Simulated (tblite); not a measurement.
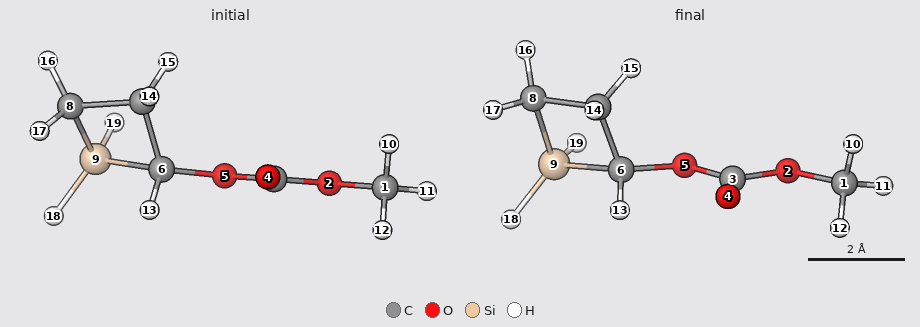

The structure of C5H10O3Si before (left) and after (right) a relaxation, at one scale.

A ball-and-stick model, seen from a free direction.

The calculation used tblite, GFN2-xTB geometry optimisation, gas phase. 

Q: Describe what moved and what it gained.

A: The largest move after the best rigid fit is that of an H atom, 0.51 Å. Largest moves by element: H 0.51 Å, O 0.42 Å, C 0.23 Å, Si 0.12 Å. Near-neighbour distances that change, for instance: C–O 1.366 → 1.326 Å, C–O 1.236 → 1.199 Å, C–C 1.568 → 1.542 Å, H–Si 1.487 → 1.463 Å. Among the angles between lasting bonds that change: Si–C–H 109.6° → 117.5°, C–C–H 114.0° → 109.5°, C–C–C 95.5° → 99.8°. The energy falls by 35.2 kJ/mol in 82 geometry steps.

Cost: the GFN2-xTB geometry optimisation behind this (19 atoms in its input) needed 0.88 s (wall time) on one thread of Intel Xeon Platinum 8488C, with a peak memory of 0.18 GiB. The host was shared with other jobs, which can slow a run.
